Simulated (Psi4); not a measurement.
**Energy and gradient calculation, with input and output: NbHCl₂O₂**

- system: NbHCl₂O₂, SMILES [O]=[Nb]([OH])([Cl])[Cl]
- method: wB97X-D/def2-SVPD, RKS, core potentials def2 (Psi4 1.11)

The geometry comes from this level: PBE0-D4/def2-TZVP.

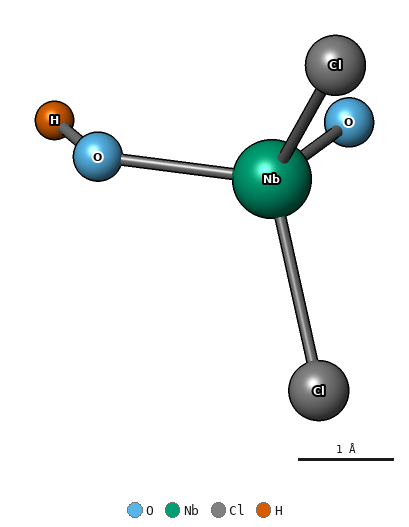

**Figure 1.** The structure (ball-and-stick view, seen at a tilt). Sticks mark near contacts. Bond lengths as drawn: Cl–Nb 2.29 Å, H–O 0.96 Å and Nb–O 1.68 to 1.87 Å.

### Key numbers

```json
{"quantity": "outcome", "value": "converged"}
{"quantity": "total energy", "value": "−1128.254251 hartree"}
{"quantity": "dispersion energy", "value": "−0.001772 hartree"}
{"quantity": "basis functions", "value": "142"}
{"quantity": "largest force", "value": "0.384 eV/Å"}
{"quantity": "HOMO", "value": "−11.42 eV"}
{"quantity": "LUMO", "value": "−1.04 eV"}
{"quantity": "dipole moment", "value": "2.44 D"}
{"quantity": "hardware", "value": "1 thread of AMD EPYC (Zen 3), 16 GiB of memory available, shared host"}
{"quantity": "wall time", "value": "49 s"}
{"quantity": "peak memory", "value": "1 GiB"}
```

### The input (run.py)
```python
import psi4

psi4.set_memory('1600 MB')
psi4.set_num_threads(1)
psi4.core.set_output_file('run.log', False)

geom = psi4.geometry("""
0 1
O     -1.413700    -0.064500     1.067400
Nb    -0.305700     0.113200    -0.185300
O      1.360900    -0.446700     0.455600
Cl    -0.974400    -1.209900    -1.931500
Cl    -0.231900     2.325800    -0.773400
H      1.606800    -0.781800     1.321100
symmetry c1
""")

psi4.set_options({
    'basis': 'def2-SVPD',
    'scf_type': 'df',
    'guess': 'sapgau',
})

E = psi4.gradient("wb97x-d")
print('gradient / Eh bohr^-1')
print(E.np.round(6))
```

Launched with:
```bash
python run.py
```

### What the program printed
```
gradient() will perform analytic gradient computation.

   => Loading Basis Set <=

    Name: DEF2-SVPD
    Role: ORBITAL
    Keyword: BASIS

    !!!  WARNING: ECP capability is in beta. Please check occupations closely.  !!!

   => WB97X-D: Empirical Dispersion <=

    Chai and Head-Gordon Dispersion Correction

        s6 =       1.000000

         ---------------------------------------------------------
                                   SCF
                              RKS Reference
                        1 Threads,   1525 MiB Core
         ---------------------------------------------------------

  ==> Geometry <==

    Molecular point group: c1
    Full point group: C1

    Geometry (in Angstrom), charge = 0, multiplicity = 1:

       Center              X                  Y                   Z               Mass
    ------------   -----------------  -----------------  -----------------  -----------------
         O           -1.057240922013    -0.271678651974     1.507097437119    15.994914619570
         NB           0.050759077987    -0.093978651974     0.254397437119    92.906373000000
         O            1.717359077987    -0.653878651974     0.895297437119    15.994914619570
         CL          -0.617940922013    -1.417078651974    -1.491802562881    34.968852682000
         CL           0.124559077987     2.118621348026    -0.333702562881    34.968852682000
         H            1.963259077987    -0.988978651974     1.760797437119     1.007825032230

  Running in c1 symmetry.

  Rotational constants: A =      0.08088  B =      0.05303  C =      0.04280 [cm^-1]
  Rotational constants: A =   2424.83467  B =   1589.90282  C =   1283.07729 [MHz]
  Nuclear repulsion =  315.538933468651635

  Charge       = 0
  Multiplicity = 1
  Electrons    = 64
  Nalpha       = 32
  Nbeta        = 32

  ==> Algorithm <==

  SCF Algorithm Type is DF.
  DIIS enabled.
  MOM disabled.
  Fractional occupation disabled.
  Guess Type is SAPGAU.
  Energy threshold   = 1.00e-08
  Density threshold  = 1.00e-08
  Integral threshold = 1.00e-12

  ==> Primary Basis <==

  Basis Set: DEF2-SVPD
    Blend: DEF2-SVPD
    Number of shells: 56
    Number of basis functions: 142
    Number of Cartesian functions: 155
    Spherical Harmonics?: true
    Max angular momentum: 3

  Core potential: DEF2-SVPD
    Number of shells: 4
    Number of ECP primitives: 14
    Number of ECP core electrons: 28
    Max angular momentum: 3

  ==> DFT Potential <==

   => LibXC <=

    Version 7.1.2

   => Composite Functional: WB97X-D <=

    wB97X-D Hyb-GGA Exchange-Correlation Functional

    Deriv               =              1
    GGA                 =           TRUE
    Meta                =          FALSE

    Exchange Hybrid     =           TRUE
    MP2 Hybrid          =          FALSE

   => Exchange-Correlation Functionals <=

    1.0000   wB97X-D range-separated functional

   => Exact (HF) Exchange <=

    0.7780            HF,LR [omega = 0.2000]
    0.2220               HF

   => LibXC Density Thresholds  <==

    XC_HYB_GGA_XC_WB97X_D:  1.00E-14

   => Molecular Quadrature <=

    Radial Scheme          =       TREUTLER
    Pruning Scheme         =           NONE
    Nuclear Scheme         =       TREUTLER

    Blocking Scheme        =         OCTREE
    BS radius alpha        =              1
    Pruning alpha          =              1
    Radial Points          =             75
    Spherical Points       =            302
    Total Points           =         130605
    Total Blocks           =           1074
    Max Points             =            256
    Max Functions          =            138
    Weights Tolerance      =       1.00E-15

   => Loading Basis Set <=

    Name: (DEF2-SVPD AUX)
    Role: JKFIT
    Keyword: DF_BASIS_SCF

   => Loading Basis Set <=

    Name: SAP_HELFEM_LARGE
    Role: ORBITAL
    Keyword: SAPGAU_BASIS

  ==> Integral Setup <==

  DFHelper Memory: AOs need 0.310 GiB; user supplied 0.695 GiB.
  SCF_SUBTYPE=INCORE selected. In-core MEM_DF algorithm will be used.
  Using in-core AOs.

  ==> MemDFJK: Density-Fitted J/K Matrices <==

    J tasked:                   Yes
    K tasked:                   Yes
    wK tasked:                  Yes
    Omega:                2.000E-01
    Memory [MiB]:               711
    Algorithm:                 Core
    Schwarz Cutoff:           1E-12
    Mask sparsity (%):       2.4499
    Fitting Condition:        1E-10

   => Auxiliary Basis Set <=

  Basis Set: (DEF2-SVPD AUX)
    Blend: DEF2-UNIVERSAL-JKFIT
    Number of shells: 181
    Number of basis functions: 683
    Number of Cartesian functions: 900
    Spherical Harmonics?: true
    Max angular momentum: 6

  Cached 100.0% of DFT collocation blocks in 0.423 [GiB].

  Minimum eigenvalue in the overlap matrix is 4.7902082836E-04.
  Reciprocal condition number of the overlap matrix is 6.5164417065E-05.
    Using symmetric orthogonalization.

  ==> Pre-Iterations <==

   -------------------------------------------------------
    Irrep   Nso     Nmo     Nalpha   Nbeta   Ndocc  Nsocc
   -------------------------------------------------------
     A        142     142      32      32      32       0
   -------------------------------------------------------
    Total     142     142      32      32      32       0
   -------------------------------------------------------

  ==> Iterations <==

                           Total Energy        Delta E     RMS |[F,P]|

   @DF-RKS iter   1:  -982.79856089668726   -9.82799e+02   2.32747e-02 DIIS/ADIIS
   @DF-RKS iter   2: -1063.23593956795298   -8.04374e+01   4.97072e-02 DIIS/ADIIS
   @DF-RKS iter   3: -1107.56343324476052   -4.43275e+01   3.65502e-02 DIIS/ADIIS
   @DF-RKS iter   4: -1096.00975911680871    1.15537e+01   4.24587e-02 DIIS/ADIIS
   @DF-RKS iter   5: -1112.70669183037558   -1.66969e+01   3.59740e-02 DIIS/ADIIS
   @DF-RKS iter   6: -1111.25935067829437    1.44734e+00   3.60993e-02 DIIS/ADIIS
   @DF-RKS iter   7: -1110.92980068668908    3.29550e-01   3.60122e-02 DIIS/ADIIS
   @DF-RKS iter   8: -1111.58279281243904   -6.52992e-01   3.59311e-02 DIIS/ADIIS
   @DF-RKS iter   9: -1111.74031193781366   -1.57519e-01   3.59484e-02 DIIS/ADIIS
   @DF-RKS iter  10: -1111.73174386724349    8.56807e-03   3.59827e-02 DIIS/ADIIS
   @DF-RKS iter  11: -1117.24630125767271   -5.51456e+00   3.17848e-02 DIIS/ADIIS
   @DF-RKS iter  12: -1105.69215462262514    1.15541e+01   3.42512e-02 DIIS/ADIIS
   @DF-RKS iter  13: -1127.40046322006924   -2.17083e+01   9.46134e-03 DIIS/ADIIS
   @DF-RKS iter  14: -1125.13915036193634    2.26131e+00   1.87115e-02 DIIS/ADIIS
   @DF-RKS iter  15: -1128.22974934666468   -3.09060e+00   1.47588e-03 DIIS/ADIIS
   @DF-RKS iter  16: -1128.25055257910276   -2.08032e-02   6.55173e-04 DIIS/ADIIS
   @DF-RKS iter  17: -1128.25314534479139   -2.59277e-03   3.50991e-04 DIIS/ADIIS
   @DF-RKS iter  18: -1128.25419470408406   -1.04936e-03   5.67582e-05 DIIS
   @DF-RKS iter  19: -1128.25423759755768   -4.28935e-05   3.08035e-05 DIIS
   @DF-RKS iter  20: -1128.25425037218361   -1.27746e-05   6.01243e-06 DIIS
   @DF-RKS iter  21: -1128.25425080512014   -4.32937e-07   1.76183e-06 DIIS
   @DF-RKS iter  22: -1128.25425085436632   -4.92462e-08   4.76891e-07 DIIS
   @DF-RKS iter  23: -1128.25425086380437   -9.43805e-09   2.13898e-07 DIIS
   @DF-RKS iter  24: -1128.25425086464497   -8.40600e-10   6.76443e-08 DIIS
   @DF-RKS iter  25: -1128.25425086480732   -1.62345e-10   2.21868e-08 DIIS
   @DF-RKS iter  26: -1128.25425086481732   -1.00044e-11   5.20672e-09 DIIS
  Energy and wave function converged.

  ==> Post-Iterations <==

   Electrons on quadrature grid:
      Ntotal   =   63.9999581427 ; deviation = -4.186e-05

    Orbital Energies [Eh]
    ---------------------

    Doubly Occupied:

       1A   -101.700752     2A   -101.700743     3A    -19.323130
       4A    -19.305273     5A     -9.605298     6A     -9.605291
       7A     -7.355189     8A     -7.355186     9A     -7.352163
      10A     -7.352132    11A     -7.351328    12A     -7.351325
      13A     -2.565392    14A     -1.641814    15A     -1.623480
      16A     -1.616479    17A     -1.113643    18A     -1.009629
      19A     -0.925157    20A     -0.920045    21A     -0.648080
      22A     -0.522426    23A     -0.509359    24A     -0.506674
      25A     -0.495395    26A     -0.493097    27A     -0.462140
      28A     -0.458736    29A     -0.444591    30A     -0.428043
      31A     -0.426384    32A     -0.419751

    Virtual:

      33A     -0.038352    34A     -0.029045    35A      0.011325
      36A      0.020170    37A      0.034723    38A      0.052174
      39A      0.071719    40A      0.077590    41A      0.092011
      42A      0.135599    43A      0.136258    44A      0.137568
      45A      0.149613    46A      0.155808    47A      0.158203
      48A      0.189851    49A      0.197215    50A      0.212850
      51A      0.214722    52A      0.220721    53A      0.222445
      54A      0.231236    55A      0.255830    56A      0.261178
      57A      0.263877    58A      0.279350    59A      0.286847
      60A      0.287603    61A      0.304476    62A      0.315716
      63A      0.318724    64A      0.341446    65A      0.344584
      66A      0.355255    67A      0.369884    68A      0.384357
      69A      0.393593    70A      0.400993    71A      0.414573
      72A      0.424703    73A      0.431483    74A      0.447503
      75A      0.466725    76A      0.494597    77A      0.503212
      78A      0.507228    79A      0.530051    80A      0.555004
      81A      0.618960    82A      0.624607    83A      0.639035
      84A      0.641125    85A      0.661986    86A      0.684389
      87A      0.701771    88A      0.703413    89A      0.745741
      90A      0.763706    91A      0.803327    92A      0.831553
      93A      0.858294    94A      0.956192    95A      0.957615
      96A      1.015041    97A      1.020647    98A      1.023220
      99A      1.043633   100A      1.043935   101A      1.052026
     102A      1.059888   103A      1.082365   104A      1.089138
     105A      1.104600   106A      1.126866   107A      1.144201
     108A      1.154855   109A      1.230840   110A      1.265606
     111A      1.280551   112A      1.288675   113A      1.337160
     114A      1.339949   115A      1.348586   116A      1.367813
     117A      1.408498   118A      1.481760   119A      1.485794
     120A      1.506245   121A      1.526490   122A      1.577826
     123A      1.581883   124A      1.718997   125A      1.759994
     126A      1.845557   127A      1.878353   128A      1.937871
     129A      1.939356   130A      2.116967   131A      2.341562
     132A      2.894450   133A      2.895072   134A      2.897847
     135A      2.920828   136A      3.002426   137A      3.009853
     138A      3.065815   139A      3.134031   140A      3.283457
     141A      3.903561   142A     36.998950

    Final Occupation by Irrep:
              A
    DOCC [    32 ]
    NA   [    32 ]
    NB   [    32 ]

  @DF-RKS Final Energy: -1128.25425086481732

   => Energetics <=

    Nuclear Repulsion Energy =            315.5389334686516349
    One-Electron Energy =               -2202.7313800347137658
    Two-Electron Energy =                 816.9906141549396352
    DFT Exchange-Correlation Energy =     -58.0506464769111759
    Empirical Dispersion Energy =          -0.0017719767836207
    VV10 Nonlocal Energy =                  0.0000000000000000
    Total Energy =                      -1128.2542508648175499

Computation Completed

Properties will be evaluated at   0.000000,   0.000000,   0.000000 [a0]

Properties computed using the SCF density matrix

 Multipole Moments:

 ------------------------------------------------------------------------------------
     Multipole            Electronic (a.u.)      Nuclear  (a.u.)        Total (a.u.)
 ------------------------------------------------------------------------------------

 L = 1.  Multiply by 2.5417464519 to convert [e a0] to [Debye]
 Dipole X            :          1.7024378           -0.9135295            0.7889083
 Dipole Y            :         -4.6806931            4.3672823           -0.3134108
 Dipole Z            :         13.2003014          -12.7489693            0.4513320
 Magnitude           :                                                    0.9614069

 ------------------------------------------------------------------------------------

	total time  =         36 seconds =       0.60 minutes

         ------------------------------------------------------------
                                   SCF GRAD
         ------------------------------------------------------------

  ==> Geometry <==

    Molecular point group: c1
    Full point group: C1

    Geometry (in Angstrom), charge = 0, multiplicity = 1:

       Center              X                  Y                   Z               Mass
    ------------   -----------------  -----------------  -----------------  -----------------
         O           -1.057240922013    -0.271678651974     1.507097437119    15.994914619570
         NB           0.050759077987    -0.093978651974     0.254397437119    92.906373000000
         O            1.717359077987    -0.653878651974     0.895297437119    15.994914619570
         CL          -0.617940922013    -1.417078651974    -1.491802562881    34.968852682000
         CL           0.124559077987     2.118621348026    -0.333702562881    34.968852682000
         H            1.963259077987    -0.988978651974     1.760797437119     1.007825032230

  Nuclear repulsion =  315.538933468651635

  ==> Basis Set <==

  Basis Set: DEF2-SVPD
    Blend: DEF2-SVPD
    Number of shells: 56
    Number of basis functions: 142
    Number of Cartesian functions: 155
    Spherical Harmonics?: true
    Max angular momentum: 3

  Core potential: DEF2-SVPD
    Number of shells: 4
    Number of ECP primitives: 14
    Number of ECP core electrons: 28
    Max angular momentum: 3

  ==> DFJKGrad: Density-Fitted SCF Gradients <==

    Gradient:                    1
    J tasked:                  Yes
    K tasked:                  Yes
    wK tasked:                 Yes
    Omega:               2.000E-01
    Integrals threads:           1
    Memory [MiB]:             1144
    Schwarz Cutoff:          1E-12
    Fitting Condition:       1E-10

   => Auxiliary Basis Set <=

  Basis Set: (DEF2-SVPD AUX)
    Blend: DEF2-UNIVERSAL-JKFIT
    Number of shells: 181
    Number of basis functions: 683
    Number of Cartesian functions: 900
    Spherical Harmonics?: true
    Max angular momentum: 6

  ==> DFT Potential <==

   => LibXC <=

    Version 7.1.2

   => Composite Functional: WB97X-D <=

    wB97X-D Hyb-GGA Exchange-Correlation Functional

    Deriv               =              1
    GGA                 =           TRUE
    Meta                =          FALSE

    Exchange Hybrid     =           TRUE
    MP2 Hybrid          =          FALSE

   => Exchange-Correlation Functionals <=

    1.0000   wB97X-D range-separated functional

   => Exact (HF) Exchange <=

    0.7780            HF,LR [omega = 0.2000]
    0.2220               HF

   => LibXC Density Thresholds  <==

    XC_HYB_GGA_XC_WB97X_D:  1.00E-14

   => Molecular Quadrature <=

    Radial Scheme          =       TREUTLER
    Pruning Scheme         =           NONE
    Nuclear Scheme         =       TREUTLER

    Blocking Scheme        =         OCTREE
    BS radius alpha        =              1
    Pruning alpha          =              1
    Radial Points          =             75
    Spherical Points       =            302
    Total Points           =         130605
    Total Blocks           =           1074
    Max Points             =            256
    Max Functions          =            138
    Weights Tolerance      =       1.00E-15

  -Total Gradient:
     Atom            X                  Y                   Z
    ------   -----------------  -----------------  -----------------
       1       -0.001264329155    -0.000081520768     0.001050118962
       2        0.004870671127     0.000823349945    -0.005608449076
       3       -0.001980927684     0.000756139756    -0.001042036900
       4        0.001909365693     0.003841780014     0.004855490959
       5       -0.000216749488    -0.006295787722     0.001536139486
       6       -0.001518590019     0.000639414454    -0.000976249412

	total time  =         10 seconds =       0.17 minutes
```

### Standard output
```
gradient / Eh bohr^-1
[[-1.264e-03 -8.200e-05  1.050e-03]
 [ 4.871e-03  8.230e-04 -5.608e-03]
 [-1.981e-03  7.560e-04 -1.042e-03]
 [ 1.909e-03  3.842e-03  4.855e-03]
 [-2.170e-04 -6.296e-03  1.536e-03]
 [-1.519e-03  6.390e-04 -9.760e-04]]
```

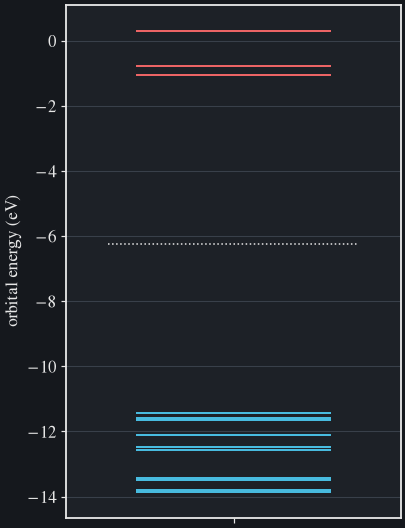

**Figure 2.** Orbital energies near the frontier; the dotted line parts filled from empty levels, and levels within 0.02 eV of each other stand side by side. Highest filled −11.42 eV, lowest empty −1.04 eV, 10.38 eV apart.
